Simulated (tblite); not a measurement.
**Geometry relaxation, with input and output: CH₁₀Cl₃FOSi₅ (part 1 of 2)**

CH₁₀Cl₃FOSi₅, computed with GFN2-xTB geometry optimisation, gas phase (tblite 0.8.0).

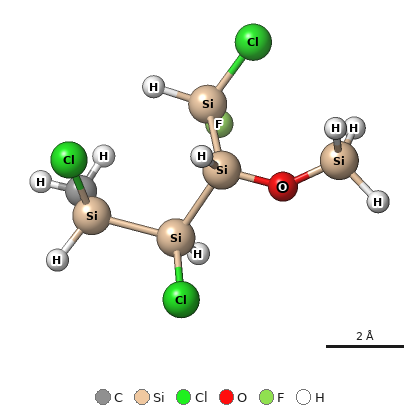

*The structure as given in the input (ball-and-stick view, seen at a tilt).*

Bond lengths as drawn: Cl–Si 2.04 to 2.05 Å, C–H 1.09 to 1.11 Å, C–Si 1.86 Å, F–Si 1.60 Å, H–Si 1.48 to 1.49 Å, O–Si 1.65 to 1.66 Å and Si–Si 2.29 to 2.32 Å.

The input
```
{"job": {"xc": "GFN2-xTB", "basis": "xTB", "kind": "relax"}, "charge": 0, "multiplicity": 1}
C      3.475700    -0.388900     0.196800
Si     2.577600     1.177400    -0.250800
Cl     2.149200     2.186900     1.487100
Si     0.684200     0.712400    -1.447300
Cl     0.348300     2.170500    -2.831700
Si    -1.144900     0.527600    -0.053200
O     -2.486700     0.128500    -0.943000
Si    -4.048900    -0.364100    -0.726800
Si    -0.511600    -1.101300     1.466100
F      0.032200    -2.383900     0.684100
Cl    -2.081500    -1.657100     2.661500
H      3.738300    -0.955600    -0.696100
H      2.854600    -1.039200     0.839400
H      4.395500    -0.171900     0.741000
H      3.492600     2.056700    -1.019000
H      0.874000    -0.549800    -2.204900
H     -1.404700     1.826600     0.638900
H     -4.763600    -0.324500    -2.031500
H     -4.719200     0.521300     0.258700
H     -4.035400    -1.758000    -0.216400
H      0.565600    -0.596800     2.352000
```

The first line tells a small driver script what to run in tblite; the rest is the geometry in Å.

Launch command:
```bash
OMP_NUM_THREADS=1 python <driver script> task.json out
```

What the program printed
```
step      E/eV     max force
  0   -1050.93549    1.552
  1   -1051.02145    0.687
  2   -1051.07588    0.638
  3   -1051.10907    0.644
  4   -1051.13982    0.412
  5   -1051.16001    0.339
  6   -1051.17463    0.305
  7   -1051.18897    0.413
  8   -1051.20158    0.329
  9   -1051.20988    0.199
 10   -1051.21585    0.195
 11   -1051.22130    0.172
 12   -1051.22752    0.211
 13   -1051.23399    0.215
 14   -1051.23991    0.173
 15   -1051.24464    0.145
 16   -1051.24785    0.110
 17   -1051.24980    0.079
 18   -1051.25106    0.084
 19   -1051.25218    0.081
 20   -1051.25367    0.091
 21   -1051.25578    0.123
 22   -1051.25830    0.128
 23   -1051.26050    0.095
 24   -1051.26216    0.103
 25   -1051.26375    0.125
 26   -1051.26575    0.118
 27   -1051.26827    0.142
 28   -1051.27100    0.143
 29   -1051.27344    0.104
 30   -1051.27538    0.133
 31   -1051.27713    0.127
 32   -1051.27903    0.113
 33   -1051.28089    0.102
 34   -1051.28269    0.104
 35   -1051.28477    0.113
 36   -1051.28724    0.141
 37   -1051.28975    0.138
 38   -1051.29181    0.096
 39   -1051.29354    0.088
 40   -1051.29546    0.119
 41   -1051.29774    0.146
 42   -1051.29977    0.116
 43   -1051.30114    0.072
 44   -1051.30223    0.072
 45   -1051.30365    0.125
 46   -1051.30586    0.169
 47   -1051.30848    0.150
 48   -1051.31041    0.101
 49   -1051.31102    0.120
 50   -1051.31209    0.069
 51   -1051.31292    0.073
 52   -1051.31523    0.116
 53   -1051.31780    0.136
 54   -1051.31999    0.138
 55   -1051.32134    0.077
 56   -1051.32267    0.063
 57   -1051.32383    0.096
 58   -1051.32568    0.125
 59   -1051.32803    0.122
 60   -1051.33049    0.110
 61   -1051.33235    0.116
 62   -1051.33351    0.123
 63   -1051.33466    0.087
 64   -1051.33597    0.061
 65   -1051.33741    0.054
 66   -1051.33808    0.061
 67   -1051.33886    0.068
 68   -1051.33998    0.068
 69   -1051.34139    0.071
 70   -1051.34260    0.064
 71   -1051.34340    0.052
 72   -1051.34392    0.087
 73   -1051.34453    0.067
 74   -1051.34553    0.077
 75   -1051.34656    0.067
 76   -1051.34741    0.060
 77   -1051.34821    0.060
 78   -1051.34898    0.068
 79   -1051.34969    0.071
 80   -1051.35032    0.069
 81   -1051.35088    0.049
 82   -1051.35140    0.059
 83   -1051.35209    0.072
 84   -1051.35288    0.108
 85   -1051.35418    0.139
 86   -1051.35580    0.134
 87   -1051.35731    0.087
 88   -1051.35824    0.077
 89   -1051.35883    0.064
 90   -1051.35868    0.120
 91   -1051.35982    0.097
 92   -1051.36037    0.072
 93   -1051.36197    0.080
 94   -1051.36247    0.090
 95   -1051.36330    0.073
 96   -1051.36431    0.065
 97   -1051.36537    0.078
 98   -1051.36622    0.099
 99   -1051.36694    0.096
100   -1051.36766    0.082
101   -1051.36827    0.133
102   -1051.36924    0.101
103   -1051.37008    0.061
104   -1051.37117    0.063
105   -1051.37154    0.066
106   -1051.37247    0.087
107   -1051.37321    0.084
108   -1051.37429    0.079
109   -1051.37540    0.091
110   -1051.37642    0.114
111   -1051.37740    0.078
112   -1051.37842    0.065
113   -1051.37980    0.083
114   -1051.38110    0.114
115   -1051.38280    0.101
116   -1051.38401    0.075
117   -1051.38485    0.069
118   -1051.38541    0.077
119   -1051.38597    0.054
120   -1051.38634    0.055
121   -1051.38658    0.047
122   -1051.38698    0.047
123   -1051.38744    0.046
124   -1051.38780    0.038
125   -1051.38780    0.038
126   -1051.38791    0.026
127   -1051.38812    0.027
128   -1051.38821    0.027
129   -1051.38840    0.033
130   -1051.38852    0.025
131   -1051.38864    0.025
132   -1051.38875    0.029
133   -1051.38887    0.027
134   -1051.38898    0.024
135   -1051.38908    0.025
136   -1051.38919    0.027
137   -1051.38931    0.028
138   -1051.38943    0.026
139   -1051.38954    0.022
140   -1051.38965    0.024
141   -1051.38977    0.031
142   -1051.38987    0.031
143   -1051.38997    0.023
144   -1051.39007    0.026
145   -1051.39020    0.028
146   -1051.39034    0.036
147   -1051.39047    0.030
148   -1051.39058    0.020
149   -1051.39067    0.022
150   -1051.39076    0.032
151   -1051.39091    0.045
152   -1051.39108    0.043
153   -1051.39126    0.031
154   -1051.39141    0.027
155   -1051.39154    0.034
156   -1051.39170    0.047
157   -1051.39187    0.042
158   -1051.39202    0.028
159   -1051.39214    0.020
160   -1051.39225    0.038
161   -1051.39240    0.052
162   -1051.39258    0.051
163   -1051.39277    0.031
164   -1051.39295    0.029
165   -1051.39311    0.028
166   -1051.39327    0.038
167   -1051.39342    0.031
168   -1051.39354    0.026
169   -1051.39366    0.029
170   -1051.39383    0.040
171   -1051.39405    0.045
172   -1051.39426    0.036
173   -1051.39441    0.027
174   -1051.39452    0.023
175   -1051.39466    0.038
176   -1051.39486    0.050
177   -1051.39509    0.063
178   -1051.39542    0.058
179   -1051.39590    0.042
180   -1051.39628    0.062
181   -1051.39681    0.070
182   -1051.39746    0.070
183   -1051.39789    0.059
184   -1051.39815    0.062
185   -1051.39849    0.050
186   -1051.39888    0.052
187   -1051.39930    0.060
188   -1051.39983    0.072
189   -1051.40053    0.071
190   -1051.40110    0.054
191   -1051.40125    0.049
192   -1051.40148    0.043
193   -1051.40161    0.027
194   -1051.40185    0.018
195   -1051.40220    0.036
196   -1051.40253    0.043
197   -1051.40275    0.030
198   -1051.40288    0.023
199   -1051.40297    0.022
200   -1051.40306    0.025
201   -1051.40321    0.032
202   -1051.40338    0.029
203   -1051.40353    0.031
204   -1051.40364    0.027
205   -1051.40372    0.027
206   -1051.40381    0.024
207   -1051.40391    0.028
208   -1051.40402    0.038
209   -1051.40416    0.040
210   -1051.40432    0.031
211   -1051.40445    0.028
212   -1051.40454    0.020
213   -1051.40463    0.019
214   -1051.40474    0.024
215   -1051.40490    0.033
216   -1051.40506    0.041
217   -1051.40512    0.054
218   -1051.40535    0.039
219   -1051.40551    0.030
220   -1051.40581    0.032
221   -1051.40605    0.033
222   -1051.40636    0.035
223   -1051.40659    0.035
224   -1051.40697    0.046
225   -1051.40734    0.070
226   -1051.40785    0.067
227   -1051.40801    0.091
228   -1051.40839    0.047
229   -1051.40852    0.031
230   -1051.40873    0.026
231   -1051.40886    0.028
232   -1051.40906    0.025
233   -1051.40922    0.029
234   -1051.40937    0.025
235   -1051.40949    0.027
236   -1051.40961    0.026
237   -1051.40971    0.027
238   -1051.40980    0.020
239   -1051.40989    0.021
240   -1051.41003    0.024
241   -1051.41016    0.027
242   -1051.41037    0.031
243   -1051.41057    0.030
244   -1051.41077    0.033
245   -1051.41098    0.034
246   -1051.41119    0.032
247   -1051.41135    0.024
248   -1051.41150    0.027
249   -1051.41165    0.030
250   -1051.41185    0.043
251   -1051.41207    0.041
252   -1051.41224    0.025
253   -1051.41235    0.028
254   -1051.41244    0.024
255   -1051.41257    0.032
256   -1051.41278    0.042
257   -1051.41296    0.037
258   -1051.41309    0.024
259   -1051.41318    0.024
260   -1051.41330    0.026
261   -1051.41347    0.030
262   -1051.41369    0.039
263   -1051.41390    0.034
264   -1051.41405    0.022
265   -1051.41418    0.022
266   -1051.41432    0.029
267   -1051.41449    0.037
268   -1051.41467    0.038
269   -1051.41481    0.027
270   -1051.41493    0.028
271   -1051.41506    0.042
272   -1051.41523    0.043
273   -1051.41538    0.034
274   -1051.41552    0.033
275   -1051.41560    0.023
276   -1051.41566    0.026
277   -1051.41571    0.025
278   -1051.41579    0.025
279   -1051.41588    0.028
280   -1051.41596    0.027
281   -1051.41604    0.026
282   -1051.41611    0.019
283   -1051.41618    0.022
284   -1051.41623    0.017
285   -1051.41627    0.012
286   -1051.41630    0.012
287   -1051.41636    0.021
288   -1051.41644    0.030
289   -1051.41655    0.032
290   -1051.41672    0.027
291   -1051.41682    0.023
292   -1051.41692    0.028
293   -1051.41703    0.029
294   -1051.41714    0.030
295   -1051.41726    0.028
296   -1051.41738    0.028
297   -1051.41750    0.024
298   -1051.41762    0.023
299   -1051.41772    0.017
300   -1051.41779    0.020
301   -1051.41788    0.025
302   -1051.41794    0.030
303   -1051.41802    0.021
304   -1051.41809    0.020
305   -1051.41817    0.023
306   -1051.41824    0.025
307   -1051.41828    0.019
308   -1051.41831    0.012
309   -1051.41833    0.010
310   -1051.41835    0.012
311   -1051.41837    0.014
312   -1051.41839    0.011
313   -1051.41840    0.012
314   -1051.41842    0.011
315   -1051.41843    0.011
316   -1051.41845    0.010
317   -1051.41846    0.010
318   -1051.41848    0.008
319   -1051.41849    0.008
320   -1051.41851    0.010
321   -1051.41853    0.009
322   -1051.41854    0.010
323   -1051.41855    0.008
324   -1051.41857    0.010
325   -1051.41858    0.011
326   -1051.41860    0.010
327   -1051.41862    0.008
328   -1051.41863    0.010
329   -1051.41865    0.011
330   -1051.41867    0.011
331   -1051.41869    0.010
332   -1051.41872    0.011
333   -1051.41875    0.016
334   -1051.41878    0.021
335   -1051.41883    0.019
336   -1051.41888    0.018
337   -1051.41893    0.020
338   -1051.41899    0.024
339   -1051.41906    0.027
340   -1051.41913    0.020
341   -1051.41920    0.019
342   -1051.41926    0.022
343   -1051.41931    0.031
344   -1051.41936    0.030
345   -1051.41941    0.016
346   -1051.41945    0.015
347   -1051.41948    0.013
348   -1051.41951    0.014
349   -1051.41953    0.011
350   -1051.41955    0.008
351   -1051.41956    0.006
352   -1051.41956    0.006
353   -1051.41957    0.007
354   -1051.41958    0.008
355   -1051.41959    0.009
356   -1051.41960    0.007
357   -1051.41961    0.005
358   -1051.41961    0.005
359   -1051.41962    0.007
360   -1051.41962    0.006
361   -1051.41963    0.005
362   -1051.41964    0.005
363   -1051.41964    0.009
364   -1051.41966    0.009
365   -1051.41967    0.010
366   -1051.41968    0.009
367   -1051.41970    0.008
368   -1051.41971    0.009
369   -1051.41972    0.009
370   -1051.41973    0.007
371   -1051.41975    0.008
372   -1051.41976    0.006
373   -1051.41976    0.008
374   -1051.41977    0.007
375   -1051.41978    0.008
376   -1051.41979    0.011
377   -1051.41981    0.010
378   -1051.41982    0.006
379   -1051.41982    0.005
380   -1051.41983    0.005
381   -1051.41984    0.007
382   -1051.41985    0.009
383   -1051.41986    0.007
384   -1051.41986    0.006
385   -1051.41987    0.007
386   -1051.41988    0.009
387   -1051.41989    0.009
388   -1051.41990    0.008
389   -1051.41991    0.005
390   -1051.41991    0.005
391   -1051.41992    0.006
392   -1051.41992    0.008
393   -1051.41993    0.008
394   -1051.41994    0.005
395   -1051.41994    0.005
396   -1051.41995    0.005
397   -1051.41996    0.009
398   -1051.41997    0.013
399   -1051.41999    0.013
400   -1051.42001    0.009
401   -1051.42002    0.008
402   -1051.42003    0.008
403   -1051.42004    0.010
404   -1051.42005    0.011
405   -1051.42007    0.011
406   -1051.42009    0.011
407   -1051.42010    0.010
408   -1051.42012    0.009
409   -1051.42013    0.008
410   -1051.42014    0.007
411   -1051.42015    0.009
412   -1051.42016    0.010
413   -1051.42018    0.009
414   -1051.42019    0.008
415   -1051.42021    0.010
416   -1051.42022    0.010
417   -1051.42024    0.011
418   -1051.42026    0.010
419   -1051.42027    0.009
420   -1051.42028    0.008
421   -1051.42029    0.013
422   -1051.42031    0.015
423   -1051.42033    0.010
424   -1051.42034    0.005
425   -1051.42035    0.005
426   -1051.42035    0.006
427   -1051.42036    0.007
428   -1051.42037    0.009
429   -1051.42038    0.009
430   -1051.42039    0.005
431   -1051.42039    0.006
432   -1051.42039    0.007
433   -1051.42040    0.007
434   -1051.42041    0.009
435   -1051.42042    0.008
436   -1051.42043    0.006
437   -1051.42043    0.007
438   -1051.42044    0.008
439   -1051.42044    0.007
440   -1051.42045    0.006
441   -1051.42045    0.006
442   -1051.42046    0.007
443   -1051.42047    0.008
444   -1051.42047    0.008
445   -1051.42048    0.005
446   -1051.42048    0.004
```

Trajectory as extended XYZ (Å, eV, eV/Å), 12 frames, from step=0 to step=446
```
21
Properties=species:S:1:pos:R:3:forces:R:3 step=0 energy=-1050.93549
C     3.4757   -0.3889    0.1968    0.2110  -0.8550   0.4680
Si    2.5776    1.1774   -0.2508    0.1240   1.0300  -0.1870
Cl    2.1492    2.1869    1.4871    0.0420  -0.1380  -0.2140
Si    0.6842    0.7124   -1.4473   -0.5720  -0.0140  -0.5670
Cl    0.3483    2.1705   -2.8317    0.1190  -0.1460   0.0110
Si   -1.1449    0.5276   -0.0532   -0.4220  -0.0620  -0.2120
O    -2.4867    0.1285   -0.9430    0.0330   0.0890   0.6710
Si   -4.0489   -0.3641   -0.7268   -0.3370  -0.1600  -0.0330
Si   -0.5116   -1.1013    1.4661   -0.8370   1.0160   0.8220
F     0.0322   -2.3839    0.6841    0.2600  -0.3750  -0.0300
Cl   -2.0815   -1.6571    2.6615    0.5030  -0.0630  -0.2740
H     3.7383   -0.9556   -0.6961   -0.0080   0.0260   0.1780
H     2.8546   -1.0392    0.8394    0.3520   0.2670  -0.3310
H     4.3955   -0.1719    0.7410   -0.0770  -0.1400  -0.0450
H     3.4926    2.0567   -1.0190   -0.0210  -0.0940   0.2260
H     0.8740   -0.5498   -2.2049    0.0930   0.1930  -0.0350
H    -1.4047    1.8266    0.6389   -0.1340  -0.3840  -0.1220
H    -4.7636   -0.3245   -2.0315    0.4850   0.1050   0.3480
H    -4.7192    0.5213    0.2587    0.2820  -0.1820  -0.2730
H    -4.0354   -1.7580   -0.2164    0.1260   0.3800  -0.1270
H     0.5656   -0.5968    2.3520   -0.2240  -0.4920  -0.2710
21
Properties=species:S:1:pos:R:3:forces:R:3 step=40 energy=-1051.29546
C     3.4730   -0.4249    0.1080   -0.0200   0.0460   0.0010
Si    2.6108    1.1771   -0.4394    0.0130   0.0370  -0.1120
Cl    2.0703    2.1685    1.2732    0.0310   0.0080   0.0650
Si    0.5867    0.7199   -1.5180    0.0280  -0.0270   0.0300
Cl    0.1655    2.1822   -2.8652   -0.0130   0.0450  -0.0430
Si   -1.0740    0.5681    0.1233   -0.0590   0.0600  -0.0090
O    -2.4744    0.1515   -0.5869   -0.0030   0.0100  -0.0190
Si   -4.0035   -0.3800   -0.7764   -0.0030  -0.0300   0.0020
Si   -0.5813   -0.9961    1.7434   -0.0010   0.0260   0.0120
F     0.1434   -2.2032    0.9322    0.0410  -0.0690  -0.0290
Cl   -2.1672   -1.8371    2.6429   -0.0100  -0.0320   0.0270
H     3.8341   -0.9971   -0.7420   -0.0120   0.0240   0.0560
H     2.7874   -1.0573    0.6685    0.0620  -0.0030  -0.0280
H     4.3229   -0.2045    0.7493   -0.0090  -0.0770  -0.0060
H     3.6151    2.0599   -1.0563   -0.0440  -0.0640  -0.0050
H     0.7375   -0.4721   -2.3730    0.0170  -0.0030   0.0100
H    -1.3590    1.8732    0.7506   -0.0130  -0.0470   0.0150
H    -4.2696   -0.2108   -2.2024    0.0070   0.0480   0.0320
H    -4.8366    0.4352    0.1047   -0.0200   0.0060  -0.0510
H    -4.0271   -1.7865   -0.3829    0.0280  -0.0110   0.0110
H     0.4372   -0.7490    2.7512   -0.0190   0.0530   0.0420
```

Cost: the GFN2-xTB geometry optimisation behind this (21 atoms in its input) took 15 s on one thread of AMD EPYC 7B13. The host was shared with other jobs, which can slow a run.
